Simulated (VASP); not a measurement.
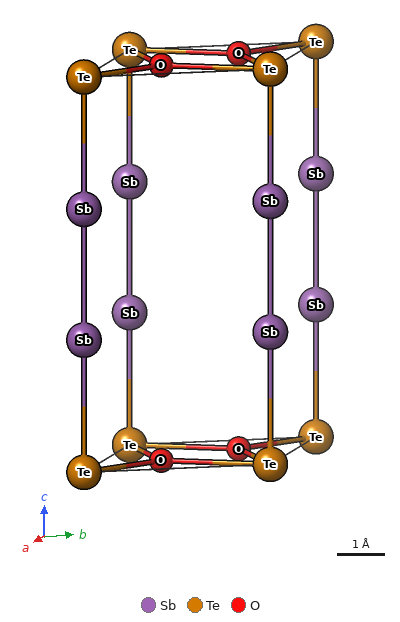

Figure 1. The structure as given in the input (ball-and-stick view of the cell of the calculation, seen slightly off an axis).

Run report: Sb₂TeO₂, geometry relaxation (part 1 of 3)

The run: geometry relaxation of Sb₂TeO₂ (5 atoms in the cell). Method and program: Kohn-Sham DFT of a periodic cell, PBE, VASP PAW PBE potentials, recommended, no spin polarisation (VASP 6.6.1).

The structure was built on a prototype by a generator; it need not be a known phase.

### INCAR
```
SYSTEM = Sb2TeO2
PREC = Normal
ENCUT = 520
EDIFF = 1E-4
ISMEAR = 0
SIGMA = 0.15
LREAL = .FALSE.
LASPH = .TRUE.
NELM = 60
ALGO = Fast
ISIF = 3
LWAVE = .FALSE.
LCHARG = .FALSE.
GGA = PE
IBRION = 2
NSW = 24
EDIFFG = -0.08
KPAR = 2
```

### KPOINTS
```
regular mesh
0
G
  4 4 2
  0 0 0
```

### POSCAR
```
Sb2TeO2
1.0
    4.1343846200      0.0000000000      0.0000000000
   -2.0671923100      3.5804821100      0.0000000000
    0.0000000000      0.0000000000      8.5019039400
Sb Te O
2 1 2
Direct
    0.0000000000      0.0000000000      0.6655307300
    0.0000000000      0.0000000000      0.3344692700
    0.0000000000      0.0000000000      0.0000000000
    0.3333333300      0.6666666700      0.0000000000
    0.6666666700      0.3333333300      0.0000000000
```

Hardware: 2 threads of Intel Xeon (Granite Rapids), 64 GiB of memory available, shared host.

Run as:
```bash
cat potpaw_PBE.64/Sb/POTCAR potpaw_PBE.64/Te/POTCAR potpaw_PBE.64/O/POTCAR > POTCAR
mpirun -np 2 vasp_std > vasp.out
```

### OSZICAR
```
N       E                     dE             d eps       ncg     rms          rms(c)
DAV:   1     0.176616890464E+03    0.17662E+03   -0.10994E+04   288   0.127E+03
DAV:   2    -0.467758466319E+01   -0.18129E+03   -0.17817E+03   420   0.233E+02
DAV:   3    -0.244242875693E+02   -0.19747E+02   -0.19536E+02   324   0.912E+01
DAV:   4    -0.249576586971E+02   -0.53337E+00   -0.53122E+00   412   0.144E+01
DAV:   5    -0.249656382598E+02   -0.79796E-02   -0.79735E-02   334   0.181E+00    0.197E+01
RMM:   6    -0.225747477251E+02    0.23909E+01   -0.27448E+01   301   0.235E+01    0.169E+01
RMM:   7    -0.205339915636E+02    0.20408E+01   -0.62750E+00   288   0.152E+01    0.128E+01
RMM:   8    -0.200673870899E+02    0.46660E+00   -0.50967E-01   294   0.502E+00    0.855E+00
RMM:   9    -0.195918513058E+02    0.47554E+00   -0.12070E+00   322   0.382E+00    0.504E+00
RMM:  10    -0.195447178268E+02    0.47133E-01   -0.81654E-02   304   0.135E+00    0.381E+00
RMM:  11    -0.194581307998E+02    0.86587E-01   -0.97424E-02   299   0.155E+00    0.101E+00
RMM:  12    -0.194620846679E+02   -0.39539E-02   -0.20387E-02   301   0.950E-01    0.515E-01
RMM:  13    -0.194599930246E+02    0.20916E-02   -0.10721E-02   298   0.483E-01    0.432E-01
RMM:  14    -0.194598179537E+02    0.17507E-03   -0.15296E-03   265   0.215E-01    0.210E-01
RMM:  15    -0.194594060860E+02    0.41187E-03   -0.86056E-04   246   0.152E-01    0.997E-02
RMM:  16    -0.194593949563E+02    0.11130E-04   -0.92679E-05   168   0.525E-02
   1 F= -.19459395E+02 E0= -.19420118E+02  d E =-.194594E+02
       N       E                     dE             d eps       ncg     rms          rms(c)
DAV:   1    -0.229517423775E+02   -0.34923E+01   -0.13589E+02   288   0.910E+01    0.243E+01
RMM:   2    -0.212308649209E+02    0.17209E+01   -0.31710E+00   291   0.122E+01    0.803E+00
RMM:   3    -0.208889602685E+02    0.34190E+00   -0.10718E+00   291   0.706E+00    0.431E+00
RMM:   4    -0.207350253279E+02    0.15393E+00   -0.60611E-01   296   0.351E+00    0.665E+00
RMM:   5    -0.205810486539E+02    0.15398E+00   -0.33680E-01   288   0.366E+00    0.164E+00
RMM:   6    -0.205376072192E+02    0.43441E-01   -0.50793E-02   292   0.157E+00    0.952E-01
RMM:   7    -0.205201028737E+02    0.17504E-01   -0.34438E-02   299   0.928E-01    0.501E-01
RMM:   8    -0.205180568901E+02    0.20460E-02   -0.54580E-03   297   0.503E-01    0.219E-01
RMM:   9    -0.205180495909E+02    0.72992E-05   -0.11964E-03   281   0.199E-01    0.735E-02
RMM:  10    -0.205180475369E+02    0.20540E-05   -0.25842E-04   183   0.909E-02
   2 F= -.20518048E+02 E0= -.20491209E+02  d E =-.105865E+01
       N       E                     dE             d eps       ncg     rms          rms(c)
DAV:   1    -0.205180791146E+02   -0.29524E-04   -0.52221E-04   358   0.165E-01    0.534E-02
RMM:   2    -0.205181363884E+02   -0.57274E-04   -0.10564E-04   153   0.610E-02
   3 F= -.20518136E+02 E0= -.20490450E+02  d E =-.105874E+01
       N       E                     dE             d eps       ncg     rms          rms(c)
DAV:   1    -0.205186963172E+02   -0.61720E-03   -0.55154E-02   302   0.181E+00    0.391E-01
RMM:   2    -0.205181454765E+02    0.55084E-03   -0.15193E-03   289   0.257E-01    0.184E-01
RMM:   3    -0.205184332432E+02   -0.28777E-03   -0.13922E-03   266   0.222E-01    0.235E-01
RMM:   4    -0.205176949788E+02    0.73826E-03   -0.44367E-04   221   0.120E-01    0.896E-02
RMM:   5    -0.205176176777E+02    0.77301E-04   -0.13967E-04   159   0.678E-02
   4 F= -.20517618E+02 E0= -.20491183E+02  d E =-.105822E+01
       N       E                     dE             d eps       ncg     rms          rms(c)
DAV:   1    -0.205476910201E+02   -0.29996E-01   -0.42038E-01   308   0.479E+00    0.133E+00
RMM:   2    -0.206623624338E+02   -0.11467E+00   -0.20308E-01   291   0.247E+00    0.397E+00
RMM:   3    -0.205238750104E+02    0.13849E+00   -0.68871E-02   288   0.153E+00    0.625E-01
RMM:   4    -0.205227283950E+02    0.11466E-02   -0.71989E-03   301   0.563E-01    0.339E-01
RMM:   5    -0.205210617203E+02    0.16667E-02   -0.98427E-04   276   0.205E-01    0.187E-01
RMM:   6    -0.205210537245E+02    0.79958E-05   -0.17619E-04   177   0.804E-02
   5 F= -.20521054E+02 E0= -.20494809E+02  d E =-.343605E-02
```

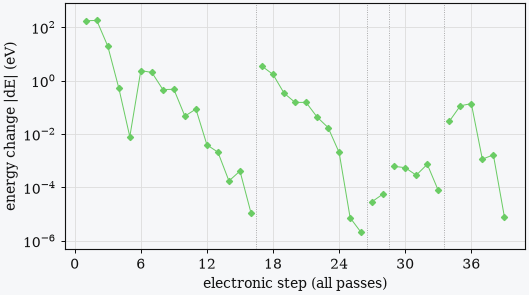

Figure 2. Convergence of the self-consistent field: energy change |dE| against the electronic step. Each stretch between dotted lines is the SCF of one geometry step of a relaxation. The 5 ionic steps take 2 to 16 electronic steps each. The density is held fixed in the first few steps, and dE rises again when its update begins.

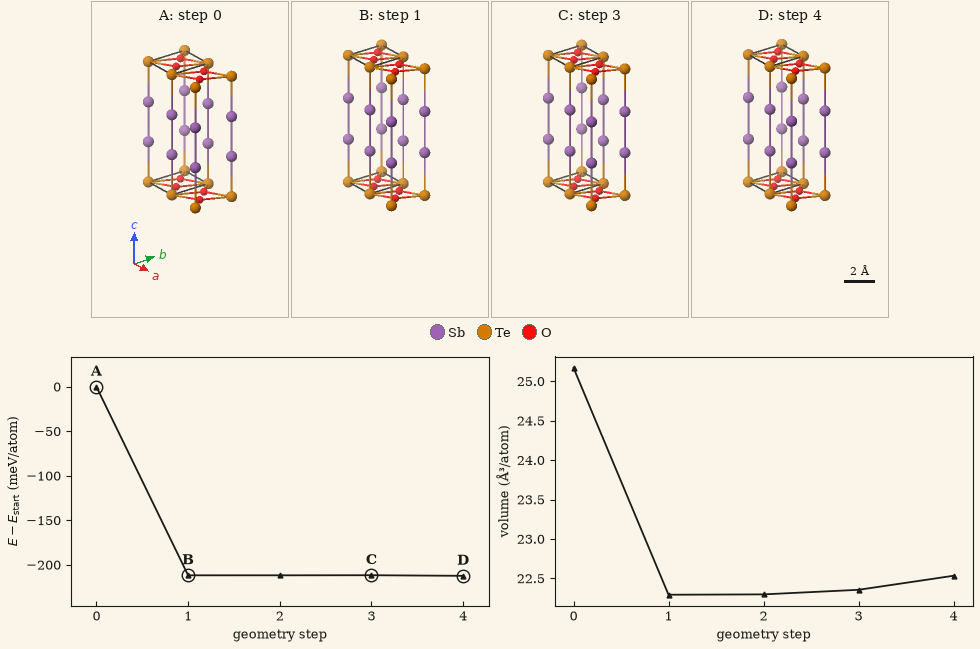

Figure 3. Frames of the relaxation (ball-and-stick view of the cell of the calculation, repeated 2 × 1 × 1, seen slightly off an axis) above the curves, on which the letters mark them (steps are counted from 0).

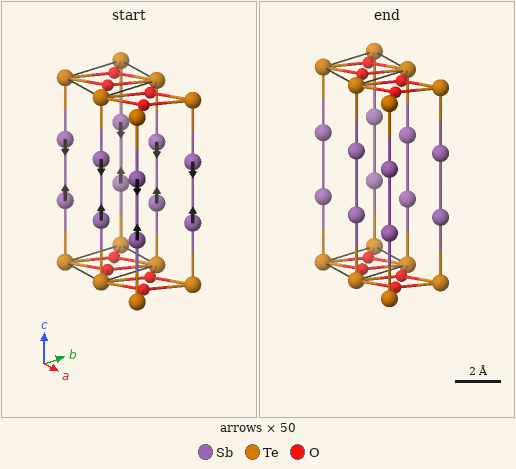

Figure 4. Before (left) and after (right) the relaxation, at one scale (ball-and-stick view of the cell of the calculation, repeated 2 × 1 × 1, seen slightly off an axis). The black arrows give the displacements (without the part carried along by the change of the cell), magnified 50 times. The energy falls by 212 meV per atom in 4 geometry steps. Largest force component: 0.51 eV/Å at the start, 0.037 eV/Å at the end. The largest moves relative to the cell, 0.015 Å, are those of Sb1 and Sb2. O and Te stay in place. Cell: a = b 4.134 → 3.804 Å (−8.0 %), c 8.502 → 8.993 Å (+5.8 %). Volume −10.5 %. Among the contacts that change: Te3–O4 2.387 → 2.196 Å, Sb1–Te3 2.844 → 3.023 Å, Sb1–Sb2 2.815 → 2.946 Å. The space group stays P6/mmm (No. 191). (Atoms are counted from 1 in the order of the input.)

### Parts of OUTCAR
```
SYSTEM = Sb2TeO2
   PREC = Normal
   ENCUT = 520
   EDIFF = 1E-4
   ISMEAR = 0
   LREAL = .FALSE.
   LASPH = .TRUE.
   NELM = 60
   ISIF = 3
   GGA = PE
   IBRION = 2
   NSW = 24
   EDIFFG = -0.08

 ion  position               nearest neighbor table
   1  0.000  0.000  0.666-   2 2.81   3 2.84
   2  0.000  0.000  0.334-   1 2.81   3 2.84
   3  0.000  0.000  0.000-   4 2.39   5 2.39   5 2.39   4 2.39   5 2.39   4 2.39   1 2.84   2 2.84

   4  0.333  0.667  0.000-   3 2.39   3 2.39   3 2.39
   5  0.667  0.333  0.000-   3 2.39   3 2.39   3 2.39

  LATTYP: Found a hexagonal cell.
 ALAT       =     4.1343846200
 C/A-ratio  =     2.0563892142

  Lattice vectors:

 A1 = (   4.1343846200,   0.0000000000,   0.0000000000)
 A2 = (  -2.0671923100,   3.5804821100,   0.0000000000)
 A3 = (   0.0000000000,   0.0000000000,   8.5019039400)

Analysis of symmetry for initial positions (statically):
=====================================================================
 Subroutine PRICEL returns:
 Original cell was already a primitive cell.

 Routine SETGRP: Setting up the symmetry group for a
 hexagonal supercell.

 Subroutine GETGRP returns: Found 24 space group operations
 (whereof 24 operations were pure point group operations)
 out of a pool of 24 trial point group operations.

The static configuration has the point symmetry D_6h.

Analysis of symmetry for dynamics (positions and initial velocities):
=====================================================================
 Subroutine PRICEL returns:
 Original cell was already a primitive cell.

 Routine SETGRP: Setting up the symmetry group for a
 hexagonal supercell.

 Subroutine GETGRP returns: Found 24 space group operations
 (whereof 24 operations were pure point group operations)
 out of a pool of 24 trial point group operations.

The dynamic configuration has the point symmetry D_6h.

 Subroutine INISYM returns: Found 24 space group operations
 (whereof 24 operations are pure point group operations),
 and found     1 'primitive' translations

----------------------------------------------------------------------------------------

                                     Primitive cell

  volume of cell :     125.8545

  direct lattice vectors                    reciprocal lattice vectors
     4.134384620  0.000000000  0.000000000     0.241873965  0.139645999  0.000000000
    -2.067192310  3.580482110  0.000000000     0.000000000  0.279291997  0.000000000
     0.000000000  0.000000000  8.501903940     0.000000000  0.000000000  0.117620713

  length of vectors
     4.134384620  4.134384620  8.501903940     0.279291997  0.279291997  0.117620713

  position of ions in fractional coordinates (direct lattice)
     0.000000000  0.000000000  0.665530730
     0.000000000  0.000000000  0.334469270
     0.000000000  0.000000000  0.000000000
     0.333333330  0.666666670  0.000000000
     0.666666670  0.333333330  0.000000000

  ion indices of the primitive-cell ions
   primitive index   ion index
                 1           1
                 2           2
                 3           3
                 4           4
                 5           5

----------------------------------------------------------------------------------------

 KPOINTS: regular mesh

Automatic generation of k-mesh.
 Grid dimensions read from file:
 generate k-points for:    4    4    2

 Generating k-lattice:

  Cartesian coordinates                     Fractional coordinates (reciprocal lattice)
     0.060468491  0.034911500  0.000000000     0.250000000 -0.000000000  0.000000000
     0.000000000  0.069822999  0.000000000     0.000000000  0.250000000  0.000000000
     0.000000000  0.000000000  0.058810356     0.000000000  0.000000000  0.500000000

  Length of vectors
     0.069822999  0.069822999  0.058810356

  Shift w.r.t. Gamma in fractional coordinates (k-lattice)
     0.000000000  0.000000000  0.000000000

 Subroutine IBZKPT returns following result:
 ===========================================

 Found      8 irreducible k-points:

 Following reciprocal coordinates:
            Coordinates               Weight
  0.000000  0.000000  0.000000      1.000000
  0.250000  0.000000  0.000000      6.000000
  0.500000  0.000000  0.000000      3.000000
  0.250000  0.250000  0.000000      6.000000
  0.000000  0.000000  0.500000      1.000000
  0.250000  0.000000  0.500000      6.000000
  0.500000  0.000000  0.500000      3.000000
  0.250000  0.250000  0.500000      6.000000
```

Run time: the PBE cell relaxation behind this (5 atoms in its input) took 13 s of wall time on 2 MPI ranks of Intel Xeon 6975P-C (Granite Rapids). The machine was shared with other jobs.
